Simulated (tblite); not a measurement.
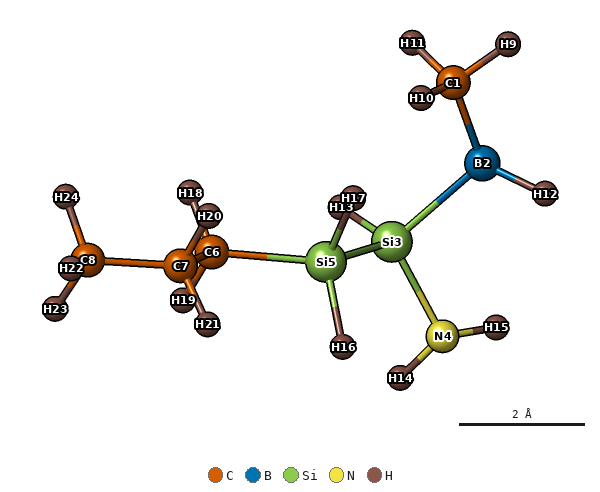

Fig. 1: The structure as given in the input (ball-and-stick view, seen at a tilt; atoms are numbered from 1 in the order of the input).

Run report: C₄H₁₆BNSi₂, geometry relaxation (part 1 of 3)

- system: C₄H₁₆BNSi₂
- method: GFN2-xTB geometry optimisation, gas phase (tblite 0.8.0)

It belongs to a series of runs on one base structure; here: Si replaced by C.

The program's output:
```
step      E/eV     max force
  0    -660.47940    3.052
  1    -660.83779    1.462
  2    -660.99216    0.856
  3    -661.06157    0.686
  4    -661.12455    0.617
  5    -661.15877    0.330
  6    -661.18424    0.374
  7    -661.20477    0.348
  8    -661.22193    0.372
  9    -661.23558    0.283
 10    -661.24614    0.248
 11    -661.25415    0.230
 12    -661.26004    0.166
 13    -661.26489    0.148
 14    -661.27000    0.215
 15    -661.27595    0.248
 16    -661.28250    0.197
 17    -661.28913    0.201
 18    -661.29586    0.176
 19    -661.30276    0.172
 20    -661.30906    0.172
 21    -661.31400    0.129
 22    -661.31785    0.156
 23    -661.32123    0.165
 24    -661.32448    0.148
 25    -661.32763    0.140
 26    -661.33056    0.111
 27    -661.33328    0.139
 28    -661.33574    0.151
 29    -661.33794    0.118
 30    -661.34024    0.114
 31    -661.34312    0.143
 32    -661.34683    0.182
 33    -661.35112    0.160
 34    -661.35525    0.148
 35    -661.35851    0.115
 36    -661.36085    0.095
 37    -661.36262    0.092
 38    -661.36413    0.088
 39    -661.36570    0.107
 40    -661.36741    0.110
 41    -661.36921    0.113
 42    -661.37082    0.071
 43    -661.37198    0.066
 44    -661.37321    0.081
 45    -661.37457    0.090
 46    -661.37594    0.067
 47    -661.37724    0.076
 48    -661.37873    0.077
 49    -661.38054    0.105
 50    -661.38232    0.110
 51    -661.38356    0.069
 52    -661.38425    0.047
 53    -661.38477    0.046
 54    -661.38535    0.057
 55    -661.38599    0.057
 56    -661.38655    0.044
 57    -661.38701    0.048
 58    -661.38747    0.046
 59    -661.38799    0.044
 60    -661.38845    0.038
 61    -661.38876    0.040
 62    -661.38898    0.041
 63    -661.38919    0.036
 64    -661.38942    0.031
 65    -661.38962    0.038
 66    -661.38978    0.025
 67    -661.38991    0.026
 68    -661.39004    0.024
 69    -661.39020    0.027
 70    -661.39038    0.029
 71    -661.39056    0.023
 72    -661.39073    0.024
 73    -661.39089    0.025
 74    -661.39105    0.036
 75    -661.39121    0.036
 76    -661.39139    0.029
 77    -661.39156    0.027
 78    -661.39171    0.027
 79    -661.39186    0.036
 80    -661.39200    0.033
 81    -661.39216    0.034
 82    -661.39236    0.038
 83    -661.39259    0.030
 84    -661.39285    0.035
 85    -661.39309    0.041
 86    -661.39329    0.046
 87    -661.39346    0.032
 88    -661.39363    0.029
 89    -661.39384    0.040
 90    -661.39408    0.056
 91    -661.39438    0.053
 92    -661.39467    0.039
 93    -661.39492    0.034
 94    -661.39512    0.031
 95    -661.39532    0.037
 96    -661.39555    0.038
 97    -661.39579    0.045
 98    -661.39605    0.038
 99    -661.39643    0.051
100    -661.39687    0.053
101    -661.39728    0.053
102    -661.39770    0.035
103    -661.39793    0.028
104    -661.39810    0.025
105    -661.39825    0.040
106    -661.39842    0.036
107    -661.39857    0.021
108    -661.39866    0.018
109    -661.39876    0.022
110    -661.39889    0.025
111    -661.39899    0.017
112    -661.39905    0.015
113    -661.39910    0.019
114    -661.39917    0.024
115    -661.39926    0.023
116    -661.39935    0.014
117    -661.39941    0.016
118    -661.39948    0.019
119    -661.39958    0.022
120    -661.39975    0.027
121    -661.39996    0.030
122    -661.40015    0.027
123    -661.40022    0.043
124    -661.40039    0.027
125    -661.40051    0.024
126    -661.40076    0.020
127    -661.40093    0.026
128    -661.40122    0.047
129    -661.40146    0.054
130    -661.40208    0.051
131    -661.40253    0.039
132    -661.40293    0.036
133    -661.40313    0.029
134    -661.40313    0.056
135    -661.40334    0.022
136    -661.40342    0.022
137    -661.40351    0.025
138    -661.40359    0.021
139    -661.40369    0.019
140    -661.40380    0.018
141    -661.40388    0.018
142    -661.40394    0.019
143    -661.40401    0.017
144    -661.40409    0.021
145    -661.40416    0.020
146    -661.40421    0.015
147    -661.40425    0.015
148    -661.40428    0.013
149    -661.40433    0.014
150    -661.40437    0.014
151    -661.40441    0.013
152    -661.40446    0.014
153    -661.40452    0.017
154    -661.40458    0.018
155    -661.40464    0.016
156    -661.40470    0.016
157    -661.40474    0.015
158    -661.40479    0.018
159    -661.40485    0.016
160    -661.40490    0.013
161    -661.40494    0.010
```

Trajectory as extended XYZ (Å, eV, eV/Å), 20 of the 162 frames kept, from step=0 to step=161:
```
24
Properties=species:S:1:pos:R:3:forces:R:3 step=0 energy=-660.47940
C    -2.7086    1.9655    0.3754   -1.3560   0.4940   0.6380
B    -3.2094    0.4750    0.1492    1.3780   0.1630  -1.1080
Si   -1.8576   -0.8964    0.5558   -2.9080  -0.6280   0.6830
N    -2.4721   -2.3876   -0.1961    0.2360  -0.9040   1.3450
Si   -0.0411   -0.2936   -0.5247    0.3050   0.1780  -1.1570
C     1.4936   -0.3159    0.5027    1.3940  -0.4730   0.4380
C     2.5994    0.1753   -0.4428   -0.8280   0.5510   0.1340
C     3.9535    0.2368    0.2055    1.3190   0.4170  -0.4290
H    -3.4765    2.6933    0.0231    0.5880  -0.2540   0.3250
H    -1.8035    2.1810   -0.1933   -0.1710  -0.1310   0.2240
H    -2.5212    2.1746    1.4525    0.0830   0.0190  -0.7730
H    -3.8396    0.2948   -0.8336   -0.4370   0.0620   0.3890
H    -1.7045   -0.9939    2.0122    0.2580  -0.2690   0.3570
H    -1.9521   -3.2438    0.1807   -1.3230   1.3570  -0.8660
H    -3.5100   -2.5041   -0.1013    1.5520  -0.1760  -0.0500
H     0.1857   -1.2342   -1.6295    0.1100   0.1690  -0.2170
H    -0.1996    1.1047   -0.9986    0.1560  -0.2680  -0.1630
H     1.4469    0.2955    1.4119    0.0250   0.0060  -0.2740
H     1.7804   -1.3301    0.8439   -0.2710   0.3510  -0.1160
H     2.3085    1.1973   -0.7459    0.2500  -0.2520  -0.0310
H     2.5584   -0.4358   -1.3565    0.4020   0.0730   0.3430
H     4.6830    0.6431   -0.5442   -0.3990  -0.4870   0.5790
H     4.3142   -0.7603    0.5333   -0.2810   0.7390  -0.0400
H     3.9606    0.9787    1.0292   -0.0840  -0.7360  -0.2310
24
Properties=species:S:1:pos:R:3:forces:R:3 step=8 energy=-661.22193
C    -2.7750    2.0071    0.3847   -0.0120  -0.0660  -0.0530
B    -3.1426    0.5242    0.0067   -0.1060  -0.0130   0.2220
Si   -1.9801   -0.8945    0.6475   -0.3240  -0.1600  -0.0890
N    -2.4837   -2.3971   -0.0872   -0.0710   0.0170   0.1830
Si   -0.0778   -0.3511   -0.5228    0.1310   0.0210  -0.0880
C     1.5235   -0.3260    0.4867    0.2100   0.0410  -0.0370
C     2.6112    0.2076   -0.4373    0.1680  -0.0010  -0.0030
C     3.9977    0.2649    0.1921   -0.0230  -0.0370   0.0520
H    -3.4951    2.7573    0.0611    0.0780   0.0160   0.0790
H    -1.8432    2.1877   -0.1610   -0.1160   0.1710   0.0000
H    -2.5266    2.1837    1.4341   -0.1260  -0.0570  -0.1260
H    -3.9488    0.3249   -0.8298    0.0580   0.0890   0.0740
H    -1.6744   -1.0578    2.0979   -0.0750  -0.0030  -0.0760
H    -1.9987   -3.2559    0.1275    0.0140   0.0900  -0.0250
H    -3.4737   -2.5896   -0.1214    0.0610  -0.0170   0.0290
H     0.2085   -1.1913   -1.6924   -0.0100  -0.0120  -0.0720
H    -0.1616    1.0328   -1.0522   -0.0180  -0.1110  -0.0660
H     1.4544    0.3023    1.3757   -0.0480   0.0260  -0.0340
H     1.7819   -1.3258    0.8376    0.0670   0.0000  -0.0310
H     2.3305    1.2141   -0.7621    0.0470  -0.0850  -0.0180
H     2.6484   -0.4292   -1.3246    0.0530   0.0690  -0.0100
H     4.7271    0.6226   -0.5384   -0.0710  -0.0140   0.1870
H     4.3025   -0.7245    0.5331    0.0090   0.0510  -0.0270
H     3.9836    0.9332    1.0532    0.1040  -0.0150  -0.0710
24
Properties=species:S:1:pos:R:3:forces:R:3 step=17 energy=-661.28913
C    -2.8093    2.0338    0.3935   -0.0270  -0.0420  -0.0240
B    -3.1870    0.5506    0.0365   -0.0010  -0.0250  -0.0830
Si   -2.0277   -0.8914    0.6224   -0.0180  -0.0530  -0.0470
N    -2.5384   -2.4199   -0.0212    0.0170   0.0130  -0.1050
Si   -0.0761   -0.3962   -0.5465    0.1780   0.0230   0.0120
C     1.5535   -0.3350    0.4481    0.1680   0.0890  -0.0660
C     2.6631    0.2141   -0.4470    0.1280   0.0110  -0.0380
C     4.0375    0.2641    0.2197   -0.0730  -0.0190   0.0280
H    -3.5395    2.7817    0.0901   -0.0450  -0.0010   0.1440
H    -1.8988    2.2696   -0.1646   -0.0080  -0.0180   0.0750
H    -2.5651    2.1700    1.4469   -0.0200   0.1230  -0.0660
H    -4.0003    0.3715   -0.7906   -0.0850   0.0150   0.0050
H    -1.7341   -1.0634    2.0679    0.0150   0.0520   0.0620
H    -1.9813   -3.2461    0.1186   -0.0360  -0.0040   0.0160
H    -3.5110   -2.6651   -0.0936    0.0180   0.0150   0.0820
H     0.2071   -1.2152   -1.7347   -0.0060  -0.0890   0.0010
H    -0.1779    0.9685   -1.1184   -0.0120  -0.0350   0.0050
H     1.4539    0.3111    1.3230   -0.0400  -0.0250  -0.0140
H     1.8543   -1.3168    0.8230   -0.0960   0.0320  -0.0590
H     2.3914    1.2191   -0.7810    0.0100  -0.0370   0.0410
H     2.7335   -0.4101   -1.3409    0.0130   0.0010   0.0030
H     4.7863    0.6308   -0.4859   -0.0850  -0.0680   0.1210
H     4.3279   -0.7311    0.5571    0.0240   0.0620  -0.0420
H     4.0261    0.9251    1.0863   -0.0190  -0.0220  -0.0500
24
Properties=species:S:1:pos:R:3:forces:R:3 step=25 energy=-661.32763
C    -2.8566    2.0443    0.4151   -0.0030   0.0500   0.0320
B    -3.2125    0.5611    0.0256   -0.0350   0.0560   0.0130
Si   -2.0283   -0.8888    0.5644   -0.0440  -0.0080  -0.0470
N    -2.5563   -2.4275   -0.0634    0.0180   0.0190   0.0350
Si   -0.0469   -0.4353   -0.5818    0.0470   0.0460  -0.0320
C     1.5887   -0.3285    0.4014    0.0500   0.0160  -0.0550
C     2.7226    0.2187   -0.4656    0.0340   0.0030  -0.0060
C     4.0716    0.2568    0.2522   -0.0740   0.0060  -0.0170
H    -3.6161    2.7814    0.1647   -0.0430   0.0020  -0.0510
H    -1.9579    2.3178   -0.1437   -0.0340  -0.0130  -0.0420
H    -2.5941    2.2016    1.4591    0.0190  -0.1170   0.0750
H    -4.0860    0.4057   -0.7442   -0.0210  -0.0310   0.0010
H    -1.7843   -1.0125    2.0273    0.0560   0.0090   0.0400
H    -1.9921   -3.2411    0.1261    0.0140   0.0120  -0.0310
H    -3.5270   -2.6930    0.0015    0.0350   0.0890   0.0260
H     0.2093   -1.3067   -1.7407    0.0320  -0.0150   0.0250
H    -0.1960    0.9176   -1.1705    0.0460  -0.0440  -0.0360
H     1.4621    0.3198    1.2727    0.0180  -0.0550  -0.0290
H     1.8795   -1.3108    0.7802   -0.0360   0.0220   0.0120
H     2.4657    1.2299   -0.7921    0.0030  -0.0380   0.0080
H     2.8177   -0.3958   -1.3650   -0.0120   0.0030   0.0430
H     4.8449    0.6319   -0.4195   -0.0530  -0.0310   0.0730
H     4.3592   -0.7414    0.5847   -0.0330   0.0910  -0.0080
H     4.0210    0.9145    1.1201    0.0170  -0.0730  -0.0270
24
Properties=species:S:1:pos:R:3:forces:R:3 step=34 energy=-661.35525
C    -2.9262    2.0434    0.4421    0.0420   0.0240  -0.0030
B    -3.2636    0.5696    0.0192   -0.0060  -0.0050   0.0050
Si   -2.0010   -0.8347    0.5202   -0.0400  -0.0420  -0.0320
N    -2.5511   -2.3829   -0.0545   -0.0440   0.0050  -0.0140
Si   -0.0146   -0.4473   -0.6375   -0.0100   0.0270  -0.0740
C     1.6106   -0.3321    0.3536   -0.0270   0.0090   0.0180
C     2.7606    0.2163   -0.4891    0.0030  -0.0250   0.0980
C     4.0752    0.2503    0.2903   -0.0380  -0.0220  -0.0500
H    -3.6975    2.7858    0.2465   -0.0350  -0.0370   0.0570
H    -2.0534    2.3474   -0.1394    0.0380   0.0140  -0.0290
H    -2.6175    2.1285    1.4825   -0.0260   0.0530   0.0280
H    -4.1809    0.4034   -0.6954    0.0070  -0.0610   0.0040
H    -1.7420   -0.9414    1.9839    0.0700   0.0570   0.0440
H    -1.9850   -3.2052    0.0854    0.0050   0.0570  -0.0050
H    -3.5167   -2.6221    0.1063    0.0120  -0.0330  -0.0210
H     0.2639   -1.4102   -1.7171   -0.0150   0.0250  -0.0140
H    -0.1390    0.8709   -1.3045    0.0320  -0.0570  -0.0340
H     1.4809    0.3074    1.2282   -0.0150   0.0240   0.0120
H     1.8817   -1.3174    0.7389    0.0330   0.0030  -0.0250
H     2.5090    1.2299   -0.8187    0.0350  -0.1170  -0.0010
H     2.8828   -0.4056   -1.3833    0.0070   0.0990   0.1100
H     4.8756    0.6352   -0.3403   -0.0050  -0.0030   0.0670
H     4.3459   -0.7543    0.6164   -0.0040   0.0640  -0.0150
H     3.9905    0.8848    1.1750   -0.0190  -0.0600  -0.1270
24
Properties=species:S:1:pos:R:3:forces:R:3 step=42 energy=-661.37082
C    -2.9608    2.0458    0.4632   -0.0320   0.0050   0.0000
B    -3.2863    0.5735    0.0257    0.0240  -0.0380   0.0190
Si   -1.9874   -0.8008    0.4947    0.0440  -0.0440  -0.0340
N    -2.5644   -2.3478   -0.0547    0.0070  -0.0040   0.0350
Si    0.0002   -0.4556   -0.6849   -0.0040   0.0090  -0.0670
C     1.6099   -0.3341    0.3359   -0.0030  -0.0050  -0.0210
C     2.7757    0.2084   -0.4875    0.0240  -0.0130   0.0290
C     4.0743    0.2387    0.3129   -0.0120   0.0170  -0.0020
H    -3.7610    2.7671    0.3175   -0.0120   0.0350  -0.0140
H    -2.1105    2.3800   -0.1378   -0.0410   0.0260   0.0290
H    -2.6324    2.1129    1.5000    0.0200   0.0350  -0.0200
H    -4.2229    0.3661   -0.6537    0.0200   0.0430   0.0230
H    -1.6654   -0.8585    1.9536    0.0210  -0.0030  -0.0060
H    -1.9731   -3.1564    0.0522   -0.0110  -0.0130  -0.0120
H    -3.5167   -2.6075    0.1533    0.0620   0.0070  -0.0160
H     0.2885   -1.4609   -1.7229   -0.0220   0.0010  -0.0050
H    -0.0813    0.8252   -1.4270   -0.0050  -0.0460   0.0230
H     1.4685    0.3019    1.2124   -0.0110   0.0030  -0.0240
H     1.8854   -1.3204    0.7148   -0.0320  -0.0080   0.0240
H     2.5366    1.2185   -0.8299    0.0140  -0.0450   0.0040
H     2.9175   -0.4154   -1.3736   -0.0330   0.0280   0.0180
H     4.8922    0.6378   -0.2850   -0.0300  -0.0070   0.0000
H     4.3457   -0.7661    0.6352   -0.0170   0.0510   0.0110
H     3.9561    0.8672    1.1943    0.0290  -0.0350   0.0070
24
Properties=species:S:1:pos:R:3:forces:R:3 step=51 energy=-661.38356
C    -3.0122    2.0682    0.4966    0.0110   0.0080  -0.0050
B    -3.2823    0.5850    0.0561    0.0060  -0.0260   0.0050
Si   -1.9373   -0.7715    0.4546   -0.0320  -0.0400   0.0130
N    -2.5370   -2.3282   -0.0374   -0.0190   0.0130  -0.0150
Si    0.0242   -0.4843   -0.7668   -0.0480   0.0130  -0.0480
C     1.5940   -0.3468    0.3097    0.0080   0.0160  -0.0300
C     2.7858    0.1902   -0.4755    0.0420   0.0000  -0.0090
C     4.0685    0.2277    0.3498    0.0000   0.0110   0.0030
H    -3.8521    2.7511    0.3862   -0.0020  -0.0010   0.0030
H    -2.2055    2.4500   -0.1336   -0.0090   0.0270  -0.0120
H    -2.6420    2.1510    1.5174    0.0010   0.0100   0.0090
H    -4.2426    0.3560   -0.5810    0.0060   0.0080   0.0020
H    -1.5477   -0.7822    1.8994   -0.0030  -0.0450   0.0080
H    -1.9501   -3.1457    0.0030    0.0200   0.0380   0.0260
H    -3.4835   -2.5887    0.1919    0.0520   0.0260   0.0070
H     0.2925   -1.5336   -1.7649    0.0260  -0.0030   0.0060
H    -0.0286    0.7626   -1.5600   -0.0030  -0.0050   0.0090
H     1.4182    0.3050    1.1679   -0.0280  -0.0170   0.0040
H     1.8473   -1.3295    0.7138    0.0100   0.0240   0.0140
H     2.5616    1.1987   -0.8313   -0.0270  -0.0120   0.0260
H     2.9438   -0.4320   -1.3588    0.0250  -0.0210   0.0010
H     4.8851    0.6434   -0.2384    0.0040  -0.0380   0.0190
H     4.3478   -0.7736    0.6741   -0.0080   0.0180  -0.0250
H     3.9400    0.8469    1.2361   -0.0330  -0.0020  -0.0120
24
Properties=species:S:1:pos:R:3:forces:R:3 step=59 energy=-661.38799
C    -3.0283    2.0805    0.5083    0.0070   0.0250   0.0030
B    -3.2770    0.5920    0.0725    0.0100  -0.0080  -0.0080
Si   -1.9192   -0.7595    0.4459   -0.0250  -0.0330   0.0140
N    -2.5218   -2.3154   -0.0451   -0.0170   0.0020  -0.0030
Si    0.0272   -0.4956   -0.8040   -0.0130   0.0100  -0.0210
C     1.5836   -0.3526    0.2903    0.0340   0.0160   0.0070
C     2.7891    0.1817   -0.4754    0.0410   0.0070  -0.0080
C     4.0619    0.2228    0.3646   -0.0030  -0.0020   0.0100
H    -3.8885    2.7396    0.4143   -0.0230   0.0100   0.0110
H    -2.2479    2.4910   -0.1361    0.0090  -0.0040  -0.0200
H    -2.6423    2.1744    1.5220    0.0110   0.0010   0.0190
H    -4.2436    0.3559   -0.5528    0.0110  -0.0130   0.0000
H    -1.5063   -0.7922    1.8846   -0.0070  -0.0130  -0.0030
H    -1.9266   -3.1267    0.0017    0.0040   0.0210   0.0110
H    -3.4594   -2.5786    0.2143    0.0290   0.0030  -0.0020
H     0.3082   -1.5612   -1.7798    0.0060  -0.0050  -0.0140
H    -0.0160    0.7426   -1.6105   -0.0040  -0.0120   0.0040
H     1.3829    0.3044    1.1384    0.0110   0.0250   0.0190
H     1.8347   -1.3262    0.7150   -0.0070  -0.0250  -0.0070
H     2.5621    1.1893   -0.8303    0.0120  -0.0070  -0.0270
H     2.9680   -0.4437   -1.3524   -0.0280   0.0050  -0.0200
H     4.8885    0.6349   -0.2127   -0.0320   0.0000   0.0190
H     4.3411   -0.7787    0.6870   -0.0270   0.0050   0.0170
H     3.9177    0.8410    1.2489    0.0000  -0.0080  -0.0020
24
Properties=species:S:1:pos:R:3:forces:R:3 step=68 energy=-661.39004
C    -3.0321    2.0894    0.5145    0.0010   0.0060   0.0050
B    -3.2678    0.5973    0.0806   -0.0070  -0.0080   0.0030
Si   -1.9117   -0.7570    0.4463   -0.0040  -0.0130   0.0190
N    -2.5150   -2.3105   -0.0511   -0.0150  -0.0090   0.0040
Si    0.0272   -0.4994   -0.8176    0.0030   0.0080  -0.0040
C     1.5796   -0.3485    0.2816    0.0160   0.0040   0.0040
C     2.7896    0.1786   -0.4812    0.0140   0.0070   0.0000
C     4.0519    0.2187    0.3740    0.0000   0.0010  -0.0020
H    -3.9031    2.7370    0.4339   -0.0060  -0.0020  -0.0030
H    -2.2672    2.5077   -0.1443   -0.0050  -0.0010  -0.0030
H    -2.6337    2.1902    1.5230    0.0220  -0.0040   0.0040
H    -4.2319    0.3496   -0.5442    0.0040   0.0090  -0.0050
H    -1.4936   -0.8130    1.8825   -0.0020   0.0130  -0.0050
H    -1.9100   -3.1136    0.0078   -0.0060  -0.0150  -0.0060
H    -3.4468   -2.5804    0.2221    0.0220   0.0030  -0.0070
H     0.3171   -1.5671   -1.7905   -0.0070   0.0030   0.0080
H    -0.0164    0.7323   -1.6315   -0.0080   0.0090  -0.0060
H     1.3818    0.3112    1.1288   -0.0090   0.0140  -0.0020
H     1.8261   -1.3228    0.7087    0.0000  -0.0120  -0.0040
H     2.5702    1.1847   -0.8447    0.0000   0.0020  -0.0070
H     2.9675   -0.4504   -1.3564    0.0100  -0.0020   0.0100
H     4.8845    0.6301   -0.1937    0.0010  -0.0130   0.0120
H     4.3222   -0.7827    0.7040   -0.0060   0.0030  -0.0010
H     3.8999    0.8383    1.2563   -0.0180  -0.0020  -0.0150
24
Properties=species:S:1:pos:R:3:forces:R:3 step=76 energy=-661.39139
C    -3.0340    2.0925    0.5243    0.0090  -0.0070  -0.0030
B    -3.2626    0.5991    0.0905    0.0020  -0.0240  -0.0080
Si   -1.9064   -0.7583    0.4478    0.0060  -0.0100   0.0180
N    -2.5061   -2.3146   -0.0481   -0.0030   0.0080   0.0000
Si    0.0262   -0.4932   -0.8277   -0.0230   0.0080   0.0000
C     1.5788   -0.3403    0.2699   -0.0010   0.0000  -0.0090
C     2.7952    0.1764   -0.4894    0.0010   0.0050  -0.0080
C     4.0438    0.2154    0.3846   -0.0130  -0.0040  -0.0070
H    -3.9148    2.7285    0.4603   -0.0010   0.0000   0.0160
H    -2.2922    2.5182   -0.1554    0.0040   0.0020  -0.0160
H    -2.6101    2.2021    1.5212    0.0070  -0.0070   0.0080
H    -4.2219    0.3539   -0.5421   -0.0070   0.0040  -0.0060
H    -1.4828   -0.8123    1.8831    0.0000   0.0060  -0.0150
H    -1.9031   -3.1203    0.0011    0.0020   0.0170   0.0010
H    -3.4368   -2.5854    0.2260   -0.0030   0.0000  -0.0010
H     0.3146   -1.5695   -1.7901   -0.0030  -0.0060  -0.0100
H    -0.0252    0.7302   -1.6550    0.0000  -0.0010   0.0140
H     1.3818    0.3231    1.1147   -0.0030   0.0030  -0.0080
H     1.8207   -1.3154    0.6982   -0.0100  -0.0020   0.0120
H     2.5831    1.1801   -0.8634    0.0030   0.0090  -0.0040
H     2.9790   -0.4608   -1.3570    0.0090  -0.0050   0.0070
H     4.8911    0.6182   -0.1676   -0.0130  -0.0070   0.0170
H     4.2985   -0.7874    0.7232    0.0100   0.0170   0.0120
H     3.8713    0.8398    1.2597    0.0270  -0.0060  -0.0100
```

Run time: the GFN2-xTB geometry optimisation behind this (24 atoms in its input) took 4.8 s on one thread of Intel Xeon at 2.5 GHz, with a peak memory of 0.18 GiB. The host was shared with other jobs.
